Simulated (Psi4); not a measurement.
## Single-point calculation, with input and output: AlNH₂F

The run: single-point calculation of AlNH₂F, multiplicity 2, SMILES [NH2][Al][F]. Method and program: MN15/def2-TZVP, UKS (Psi4 1.11).

The geometry comes from this level: PBE0-D4/def2-TZVP.

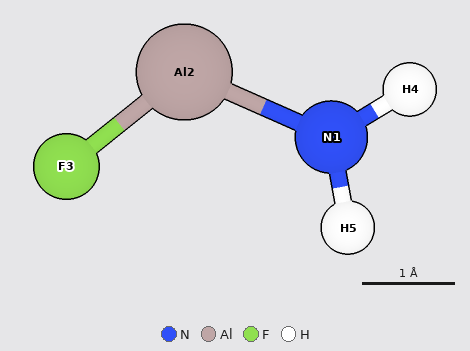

**Figure 1.** The input geometry (ball-and-stick view, seen on its broad side; atoms are numbered from 1 in the order of the input). Sticks mark near contacts.

The input (run.py)
```python
import psi4

psi4.set_memory('1600 MB')
psi4.set_num_threads(1)
psi4.set_output_file('run.log', False)

m = psi4.geometry("""
0 2
N     -0.72697764     0.94297334    -0.49850975
Al     1.19430691    -0.53441455     1.79429496
F      2.32190649    -3.37656264     1.11493841
H     -1.51990672     2.66130130    -0.30745844
H     -1.17484273     0.16742973    -2.18149984
units au
symmetry c1
""")

psi4.set_options({
    'reference': 'uks',
    'puream': True,
    'scf_type': 'direct',
    'dft_radial_points': 99,
    'dft_spherical_points': 590,
    'ints_tolerance': 0.0001,
    'maxiter': 150,
})

result, w = psi4.energy("mn15/def2-TZVP", return_wfn=True)
print('E =', round(result, 9))
for k, v in sorted(psi4.core.scalar_variables().items()):
    print(f'{k:45s} {v:18.10f}')
```

Hardware: 1 thread of AMD EPYC (Zen 3), 64 GiB of memory available, shared host.

Launched with:
```bash
python run.py
```

Log
```
h
    h
    h

    -----------------------------------------------------------------------

    Memory:     1.5 GiB
    Threads:    1
                ecpint, einsums, f̶o̶r̶t̶e̶, gauxc, gcp, g̶d̶m̶a̶, geometric, g̶p̶u̶_̶d̶f̶c̶c̶,
                i̶n̶t̶e̶g̶r̶a̶t̶o̶r̶x̶x̶, i̶p̶i̶, libefp, m̶d̶i̶, m̶p̶2̶d̶, m̶r̶c̶c̶, ooo,
                o̶p̶e̶n̶f̶e̶r̶m̶i̶o̶n̶p̶s̶i̶4̶, pcmsolver, p̶s̶i̶4̶f̶o̶c̶k̶c̶i̶, p̶s̶i̶x̶a̶s̶,
                p̶y̶e̶i̶n̶s̶u̶m̶s̶, r̶e̶s̶p̶, s̶i̶m̶i̶n̶t̶, s̶n̶s̶m̶p̶2̶,
                v̶2̶r̶d̶m̶_̶c̶a̶s̶s̶c̶f̶

   => Loading Basis Set <=

    Name: DEF2-TZVP
    Role: ORBITAL
    Keyword: BASIS

         ---------------------------------------------------------
                                   SCF
                              UKS Reference
                        1 Threads,   1525 MiB Core
         ---------------------------------------------------------

  ==> Geometry <==

    Molecular point group: c1
    Full point group: C1

    Geometry (in Bohr), charge = 0, multiplicity = 2:

       Center              X                  Y                   Z               Mass
    ------------   -----------------  -----------------  -----------------  -----------------
         N           -1.750241529454     1.951273001567    -1.467978752178    14.003074004430
         AL           0.171043020546     0.473885111567     0.824825957822    26.981538530000
         F            1.298642600546    -2.368262978433     0.145469407822    18.998403162730
         H           -2.543170609454     3.669600961567    -1.276927442178     1.007825032230
         H           -2.198106619454     1.175729391567    -3.150968842178     1.007825032230

  Running in c1 symmetry.

  Rotational constants: A =      1.23294  B =      0.21518  C =      0.18320 [cm^-1]
  Rotational constants: A =  36962.74360  B =   6450.85620  C =   5492.31911 [MHz]
  Nuclear repulsion =   91.986394517979079

  Charge       = 0
  Multiplicity = 2
  Electrons    = 31
  Nalpha       = 16
  Nbeta        = 15

  ==> Algorithm <==

  SCF Algorithm Type is DIRECT.
  DIIS enabled.
  MOM disabled.
  Fractional occupation disabled.
  Guess Type is SAD.
  Energy threshold   = 1.00e-06
  Density threshold  = 1.00e-06
  Integral threshold = 1.00e-04

  ==> Primary Basis <==

  Basis Set: DEF2-TZVP
    Blend: DEF2-TZVP
    Number of shells: 43
    Number of basis functions: 111
    Number of Cartesian functions: 126
    Spherical Harmonics?: true
    Max angular momentum: 3

  ==> DFT Potential <==

   => LibXC <=

    Version 7.1.2

   => Composite Functional: MN15 <=

   MN15 Hybrid Meta-GGA Exchange-Correlation Functional

    Deriv               =              1
    GGA                 =           TRUE
    Meta                =           TRUE

    Exchange Hybrid     =           TRUE
    MP2 Hybrid          =          FALSE

   => Exchange Functionals <=

    1.0000   XC_HYB_MGGA_X_MN15

   => Exact (HF) Exchange <=

    0.4400               HF

   => Correlation Functionals <=

    1.0000   XC_MGGA_C_MN15

   => LibXC Density Thresholds  <==

    XC_MGGA_C_MN15:  1.00E-15
    XC_HYB_MGGA_X_MN15:  1.00E-15

   => Molecular Quadrature <=

    Radial Scheme          =       TREUTLER
    Pruning Scheme         =           NONE
    Nuclear Scheme         =       TREUTLER

    Blocking Scheme        =         OCTREE
    BS radius alpha        =              1
    Pruning alpha          =              1
    Radial Points          =             99
    Spherical Points       =            590
    Total Points           =         280330
    Total Blocks           =           2080
    Max Points             =            256
    Max Functions          =            109
    Weights Tolerance      =       1.00E-15

   => Loading Basis Set <=

    Name: (DEF2-TZVP AUX)
    Role: JKFIT
    Keyword: DF_BASIS_SCF

  Starting with a DF guess...

  ==> Integral Setup <==

  DFHelper Memory: AOs need 0.028 GiB; user supplied 0.028 GiB.
  SCF_SUBTYPE=INCORE selected. In-core MEM_DF algorithm will be used.
  Using in-core AOs.

  ==> MemDFJK: Density-Fitted J/K Matrices <==

    J tasked:                   Yes
    K tasked:                   Yes
    wK tasked:                   No
    Memory [MiB]:                28
    Algorithm:                 Core
    Schwarz Cutoff:           1E-04
    Mask sparsity (%):      14.9176
    Fitting Condition:        1E-10

   => Auxiliary Basis Set <=

  Basis Set: (DEF2-TZVP AUX)
    Blend: DEF2-UNIVERSAL-JKFIT
    Number of shells: 100
    Number of basis functions: 318
    Number of Cartesian functions: 381
    Spherical Harmonics?: true
    Max angular momentum: 4

  Cached 50.0% of DFT collocation blocks in 0.829 [GiB].

  Minimum eigenvalue in the overlap matrix is 4.6908117234E-03.
  Reciprocal condition number of the overlap matrix is 7.6063878001E-04.
    Using symmetric orthogonalization.

  ==> Pre-Iterations <==

  SCF Guess: Superposition of Atomic Densities via on-the-fly atomic UHF (no occupation information).

   -------------------------
    Irrep   Nso     Nmo
   -------------------------
     A        111     111
   -------------------------
    Total     111     111
   -------------------------

  ==> Iterations <==

                           Total Energy        Delta E     RMS |[F,P]|

   @DF-UKS iter SAD:  -397.33462951749436   -3.97335e+02   0.00000e+00
   @DF-UKS iter   1:  -397.74949472679702   -4.14865e-01   9.15880e-03 ADIIS/DIIS
   @DF-UKS iter   2:  -397.18044214507881    5.69053e-01   1.31015e-02 ADIIS/DIIS
   @DF-UKS iter   3:  -398.13340074695645   -9.52959e-01   9.47804e-04 ADIIS/DIIS
   @DF-UKS iter   4:  -398.13754287796695   -4.14213e-03   3.90545e-04 ADIIS/DIIS
   @DF-UKS iter   5:  -398.13794953702700   -4.06659e-04   1.73473e-04 ADIIS/DIIS
   @DF-UKS iter   6:  -398.13805133389462   -1.01797e-04   5.00036e-05 DIIS
   @DF-UKS iter   7:  -398.13806477162348   -1.34377e-05   5.00867e-06 DIIS
   @DF-UKS iter   8:  -398.13806534688200   -5.75259e-07   1.92509e-06 DIIS
   @DF-UKS iter   9:  -398.13806546488411   -1.18002e-07   7.68111e-07 DIIS

  DF guess converged.

  ==> DirectJK: Integral-Direct J/K Matrices <==

    J tasked:                  Yes
    K tasked:                  Yes
    wK tasked:                  No
    Integrals threads:           1
    Screening Type:           CSAM
    Screening Cutoff:        1E-04
    Incremental Fock:           No

   @UKS iter  10:  -398.13722538037047   -3.98137e+02   4.04724e-04 ADIIS/DIIS
   @UKS iter  11:  -398.13750491578412   -2.79535e-04   1.00629e-05 DIIS
   @UKS iter  12:  -398.13750554218598   -6.26402e-07   2.49762e-06 DIIS
   @UKS iter  13:  -398.13750554699982   -4.81384e-09   2.51766e-06 DIIS
   @UKS iter  14:  -398.13750556845054   -2.14507e-08   5.24535e-07 DIIS
  Energy and wave function converged.

  ==> Post-Iterations <==

   Electrons on quadrature grid:
      Nalpha   =   16.0000002015 ; deviation = 2.015e-07
      Nbeta    =   15.0000002242 ; deviation = 2.242e-07
      Ntotal   =   31.0000004257 ; deviation = 4.257e-07

   @Spin Contamination Metric:   1.716269402E-03
   @S^2 Expected:                7.500000000E-01
   @S^2 Observed:                7.517162694E-01
   @S   Expected:                5.000000000E-01
   @S   Observed:                5.000000000E-01

    Orbital Energies [Eh]
    ---------------------

    Alpha Occupied:

       1A    -55.252987     2A    -24.233108     3A    -14.071215
       4A     -4.063632     5A     -2.749627     6A     -2.747816
       7A     -2.741770     8A     -1.166196     9A     -0.875752
      10A     -0.525790    11A     -0.510531    12A     -0.464013
      13A     -0.453248    14A     -0.443685    15A     -0.313935
      16A     -0.228601

    Alpha Virtual:

      17A     -0.010432    18A      0.043151    19A      0.058453
      20A      0.123682    21A      0.138967    22A      0.166812
      23A      0.212334    24A      0.224260    25A      0.231158
      26A      0.237898    27A      0.253145    28A      0.265065
      29A      0.361415    30A      0.410837    31A      0.439197
      32A      0.444140    33A      0.537998    34A      0.546625
      35A      0.583342    36A      0.602343    37A      0.638286
      38A      0.667257    39A      0.696507    40A      0.697272
      41A      0.724570    42A      0.745431    43A      0.755067
      44A      0.777473    45A      0.808179    46A      0.828042
      47A      0.834407    48A      0.864902    49A      0.984999
      50A      1.015167    51A      1.082968    52A      1.112309
      53A      1.139729    54A      1.332279    55A      1.434955
      56A      1.445613    57A      1.578214    58A      1.729361
      59A      1.848680    60A      1.848847    61A      1.896022
      62A      1.932053    63A      1.997843    64A      2.054779
      65A      2.101694    66A      2.130027    67A      2.241215
      68A      2.295261    69A      2.376546    70A      2.390200
      71A      2.431336    72A      2.547239    73A      2.590928
      74A      2.670167    75A      2.815185    76A      3.112483
      77A      3.217106    78A      3.258921    79A      3.335968
      80A      3.599780    81A      3.869824    82A      3.960775
      83A      4.044831    84A      4.178935    85A      4.180072
      86A      4.307597    87A      4.517215    88A      4.655198
      89A      4.667858    90A      4.855972    91A      4.882221
      92A      5.154183    93A      5.507457    94A      6.764710
      95A      6.773673    96A      6.781544    97A      6.783376
      98A      6.785608    99A      6.785899   100A      6.789061
     101A      7.452213   102A      8.160133   103A      8.176440
     104A      8.339016   105A      8.375668   106A      8.470525
     107A      8.828801   108A      8.999819   109A      9.404448
     110A     30.449245   111A     54.573390

    Beta Occupied:

       1A    -55.251504     2A    -24.231771     3A    -14.070387
       4A     -4.059938     5A     -2.746846     6A     -2.742664
       7A     -2.740364     8A     -1.163417     9A     -0.873009
      10A     -0.524172    11A     -0.502406    12A     -0.456325
      13A     -0.451940    14A     -0.438182    15A     -0.313427

    Beta Virtual:

      16A     -0.065672    17A      0.039116    18A      0.077465
      19A      0.083115    20A      0.147722    21A      0.156300
      22A      0.239561    23A      0.245834    24A      0.254256
      25A      0.269365    26A      0.270169    27A      0.288640
      28A      0.305975    29A      0.389110    30A      0.433483
      31A      0.441508    32A      0.484422    33A      0.545421
      34A      0.552529    35A      0.597866    36A      0.637553
      37A      0.659225    38A      0.717987    39A      0.762826
      40A      0.767024    41A      0.781540    42A      0.795308
      43A      0.804454    44A      0.854072    45A      0.860408
      46A      0.885634    47A      0.895333    48A      0.927302
      49A      1.024629    50A      1.072447    51A      1.104296
      52A      1.149609    53A      1.180593    54A      1.348202
      55A      1.452478    56A      1.457747    57A      1.582191
      58A      1.731618    59A      1.883425    60A      1.893793
      61A      1.933727    62A      1.980581    63A      2.000587
      64A      2.076531    65A      2.116353    66A      2.133180
      67A      2.242714    68A      2.301070    69A      2.390396
      70A      2.397810    71A      2.443616    72A      2.560535
      73A      2.597696    74A      2.674145    75A      2.819494
      76A      3.115921    77A      3.215645    78A      3.258358
      79A      3.342201    80A      3.605626    81A      3.865224
      82A      3.963335    83A      4.043673    84A      4.173376
      85A      4.175201    86A      4.303916    87A      4.517758
      88A      4.654728    89A      4.668548    90A      4.863947
      91A      4.885836    92A      5.149422    93A      5.501059
      94A      6.765151    95A      6.773554    96A      6.781945
      97A      6.782517    98A      6.785285    99A      6.785682
     100A      6.789119   101A      7.463796   102A      8.161147
     103A      8.177519   104A      8.341727   105A      8.381415
     106A      8.478428   107A      8.853583   108A      9.072225
     109A      9.414660   110A     30.452106   111A     54.577663

    Final Occupation by Irrep:
              A
    DOCC [    15 ]
    SOCC [     1 ]
    NA   [    16 ]
    NB   [    15 ]

  @UKS Final Energy:  -398.13750556845054

   => Energetics <=

    Nuclear Repulsion Energy =             91.9863945179790790
    One-Electron Energy =                -736.1045650441767521
    Two-Electron Energy =                 266.9610044640295428
    DFT Exchange-Correlation Energy =     -20.9803395062824301
    Empirical Dispersion Energy =           0.0000000000000000
    VV10 Nonlocal Energy =                  0.0000000000000000
    Total Energy =                       -398.1375055684505355

  UHF NO Occupations:
  HONO-2 :   14  A 1.9998561
  HONO-1 :   15  A 1.9993949
  HONO-0 :   16  A 1.0000000
  LUNO+0 :   17  A 0.0006051
  LUNO+1 :   18  A 0.0001439
  LUNO+2 :   19  A 0.0000458
  LUNO+3 :   20  A 0.0000201

Computation Completed

Properties will be evaluated at   0.000000,   0.000000,   0.000000 [a0]

Properties computed using the SCF density matrix

 Multipole Moments:

 ------------------------------------------------------------------------------------
     Multipole            Electronic (a.u.)      Nuclear  (a.u.)        Total (a.u.)
 ------------------------------------------------------------------------------------

 L = 1.  Multiply by 2.5417464519 to convert [e a0] to [Debye]
 Dipole X            :          2.6724927           -3.0816253           -0.4091325
 Dipole Y            :         -2.5476457            3.3503810            0.8027353
 Dipole Z            :          2.6840876           -2.6717854            0.0123022
 Magnitude           :                                                    0.9010687

 ------------------------------------------------------------------------------------

	total time  =         62 seconds =       1.03 minutes
```

Standard output
```
E = -398.137505568
CURRENT ENERGY                                   -398.1375055685
CURRENT REFERENCE ENERGY                         -398.1375055685
DD SOLVATION ENERGY                                 0.0000000000
DFT FUNCTIONAL TOTAL ENERGY                      -398.1375055685
DFT TOTAL ENERGY                                 -398.1375055685
DFT VV10 ENERGY                                     0.0000000000
DFT XC ENERGY                                     -20.9803395063
GRID ELECTRONS ALPHA                               16.0000002015
GRID ELECTRONS BETA                                15.0000002242
GRID ELECTRONS TOTAL                               31.0000004257
NUCLEAR REPULSION ENERGY                           91.9863945180
ONE-ELECTRON ENERGY                              -736.1045650442
PCM POLARIZATION ENERGY                             0.0000000000
PE ENERGY                                           0.0000000000
SCF ITERATION ENERGY                             -398.1375055685
SCF ITERATIONS                                     14.0000000000
SCF TOTAL ENERGY                                 -398.1375055685
TWO-ELECTRON ENERGY                               266.9610044640
XC GRID RADIAL POINTS                              99.0000000000
XC GRID SPHERICAL POINTS                          590.0000000000
XC GRID TOTAL POINTS                           280330.0000000000
```

Results in brief

```tsv
quantity	value
outcome	converged
total energy	−398.137506 hartree
basis functions	111
⟨S²⟩	0.752
dipole moment	2.29 D
wall time	64 s
peak memory	1.1 GiB
```

These settings are looser than, or depart from, a standard set-up, so the numbers are not reference values for this system.
